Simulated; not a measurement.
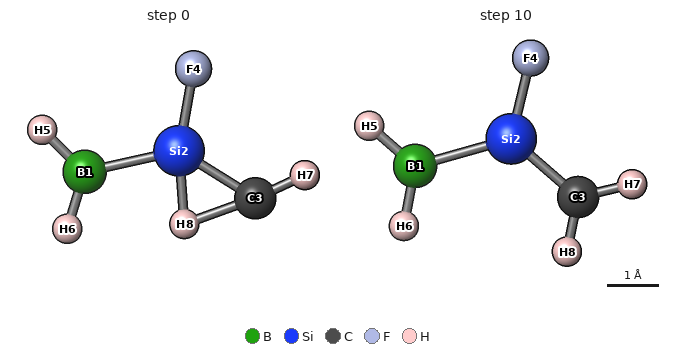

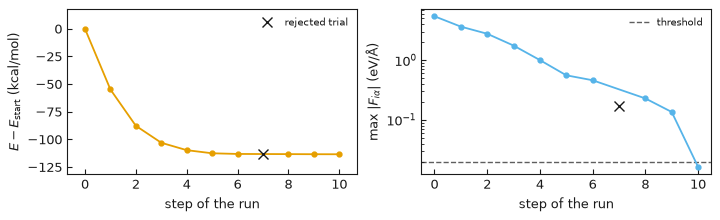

First and last geometry of a relaxation of CH4BFSi, with the history of the run. A ball-and-stick model, seen face on.

The run was meant to prepare an end point of a later path (hydrogen shift) calculation, from a guessed geometry; whether the relaxed structure still is that end point isn't judged here.

Computed with RKS BLYP/6-31G* in the program.

The input:
```yaml
crystal:
  periodic: [false, false, false]
  atoms:
    - { symbol: B, position_ang: [-0.82572, 1.4183, -0.56455] }
    - { symbol: Si, position_ang: [-0.05328, -0.30385, -0.3071] }
    - { symbol: C, position_ang: [0.90951, -1.07919, 0.95234] }
    - { symbol: F, position_ang: [-0.34911, -1.3208, -1.55323] }
    - { symbol: H, position_ang: [-1.4438, 1.70216, -1.51933] }
    - { symbol: H, position_ang: [-0.69048, 2.24394, 0.2541] }
    - { symbol: H, position_ang: [1.25118, -2.09857, 0.8885] }
    - { symbol: H, position_ang: [0.38085, 0.31069, 0.92069] }
basis:
  gaussian: { orbitals: "6-31G*" }
hamiltonian:
  xc: blyp
relax:
  f_tol: 0.02
  max_steps: 50
```

Launched with:
```bash
dft run input.yaml --threads 1 --pin off --max-ram 2048MiB --backend cpu --events-out ev --progress --plain --runs-dir out
```

> Read the history and describe the run.

It converged. Over 9 accepted moves (10 points after the start) the energy falls by 113.4 kcal/mol. Largest force component: 5.4 eV/Å at the start, 0.016 eV/Å at the end. The line search rejected the trial step at point 7 of the run, counted from 0. The atom that moves furthest after the best rigid fit is H8 (1.05 Å). Largest moves by element: H 1.05 Å, C 0.28 Å, Si 0.25 Å, F 0.21 Å, B 0.17 Å. Some distances before and after: Si2–H8 1.440 → 2.467 Å, C3–H8 1.487 → 1.095 Å, B1–Si2 1.905 → 1.966 Å, B1–H5 1.172 → 1.197 Å. Bonds break: Si2–H8 (1.44 → 2.47 Å). Bond angles that change, for instance: B1–Si2–C3 135.6° → 123.4°, B1–Si2–F4 112.7° → 119.4°, C3–Si2–F4 111.7° → 117.3°. Cost: 19 s on 1 thread of AMD EPYC 7R13 Processor (Zen 3), on a shared host, peak memory 0.17 GiB.

```json
{"step": "0", "E − E(0), kcal/mol": "0.00", "largest force component, eV/Å": "5.4472", "note": ""}
{"step": "1", "E − E(0), kcal/mol": "-54.80", "largest force component, eV/Å": "3.6531", "note": ""}
{"step": "2", "E − E(0), kcal/mol": "-87.65", "largest force component, eV/Å": "2.7736", "note": ""}
{"step": "3", "E − E(0), kcal/mol": "-102.97", "largest force component, eV/Å": "1.7590", "note": ""}
{"step": "4", "E − E(0), kcal/mol": "-109.66", "largest force component, eV/Å": "1.0040", "note": ""}
{"step": "5", "E − E(0), kcal/mol": "-112.48", "largest force component, eV/Å": "0.5582", "note": ""}
{"step": "6", "E − E(0), kcal/mol": "-113.09", "largest force component, eV/Å": "0.4610", "note": ""}
{"step": "7", "E − E(0), kcal/mol": "-112.80", "largest force component, eV/Å": "0.1697", "note": "rejected"}
{"step": "8", "E − E(0), kcal/mol": "-113.24", "largest force component, eV/Å": "0.2286", "note": ""}
{"step": "9", "E − E(0), kcal/mol": "-113.33", "largest force component, eV/Å": "0.1355", "note": ""}
{"step": "10", "E − E(0), kcal/mol": "-113.37", "largest force component, eV/Å": "0.0163", "note": ""}
```
